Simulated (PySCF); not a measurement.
## Electronic structure of C4H7OSi (doublet) in real space

```xyz
13

C     1.4725    2.6853   -0.9917
C     1.3278    1.5617   -0.5969
Si    1.1796   -0.1579    0.1339
O     1.0400   -0.0906    1.7505
C    -0.4602   -0.8989   -0.4855
C    -1.6820   -0.0598   -0.1297
H     2.3791   -0.9015   -0.2636
H     1.6832    0.3315    2.3131
H    -0.5707   -1.8966   -0.0578
H    -0.4085   -1.0233   -1.5678
H    -2.5918   -0.5322   -0.4980
H    -1.6067    0.9308   -0.5728
H    -1.7667    0.0520    0.9485
```

Geometry: GFN2-xTB.

Method: UKS B3LYP, pcH-1 on C H O Si, non-relativistic, mean-field spin-orbit, GIAO (PySCF 2.14.0, density-fitted response routines).

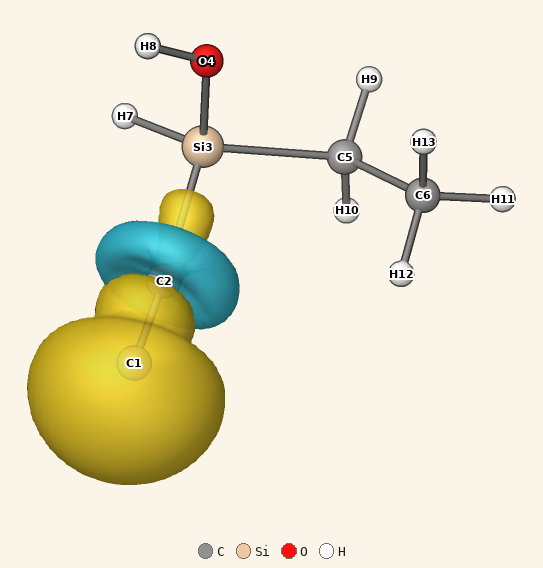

Figure 1. Isosurfaces of the spin density (α minus β) at +0.02 (yellow) and −0.02 e/Å³ (cyan), seen at a tilt.

Question: Describe the spin distribution.

Answer: The unpaired spin (1 electron) lies mostly on C1 (about 1.0), in electrons by Hirshfeld's partition.

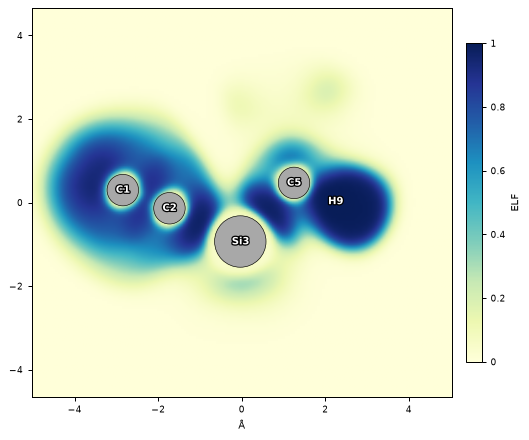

Figure 2. ELF on the plane of atoms Si3, C5 and H9. Grey discs cover the atomic cores.

Question: Read the bonding off the picture.

Answer: Atoms in the plane: C, Si and H. C–C (1.20 Å): the ELF peaks at about 0.85 between the atoms: a multiple bond. C–Si (1.87 Å): the ELF peaks at about 0.95 between the atoms; a shared electron pair. C–H (1.09 Å): the ELF climbs to about 1 towards the hydrogen, as it does in any bond to H: an ordinary covalent bond to hydrogen. The ELF also peaks beside C1, away from the bonds: non-bonding electrons, paired or unpaired.

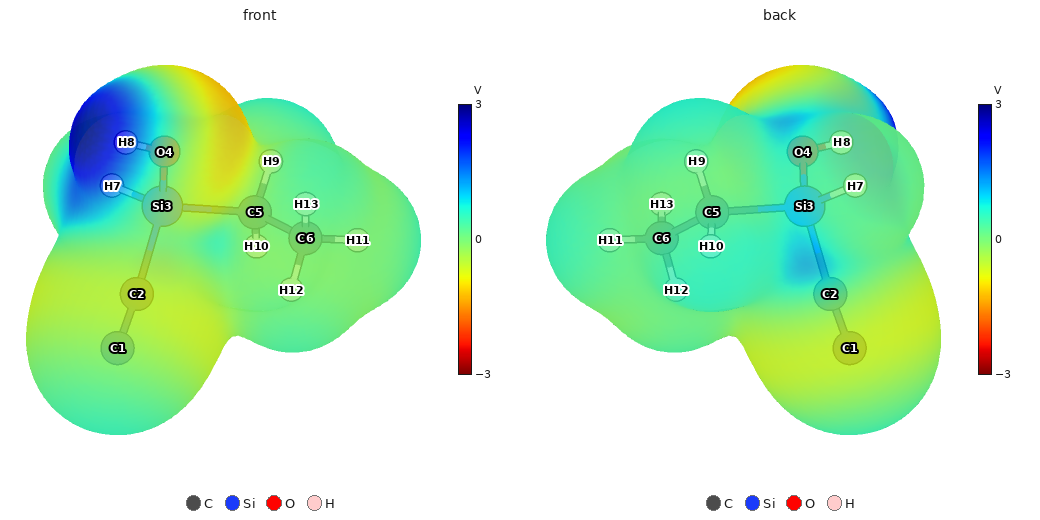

Figure 3. The molecular electrostatic potential painted on the density surface at 0.002 e/bohr³, seen from the front and from behind; the colour scale runs from red (negative) to blue (positive).

Question: Where is the surface potential most negative and most positive?

Answer: The most negative region (about −1.2 V, or −28 kcal/mol for a unit charge) lies over O4, the most positive (about +2.8 V, or +65 kcal/mol for a unit charge) over H8. O4 is a likely acceptor of a hydrogen bond.

Cost: the PySCF run behind this (13 atoms in its input) needed 45 s of wall time on one thread of Intel Xeon at 2.6 GHz, with a peak memory of 0.89 GiB. The host was shared with other jobs, which can slow a run.
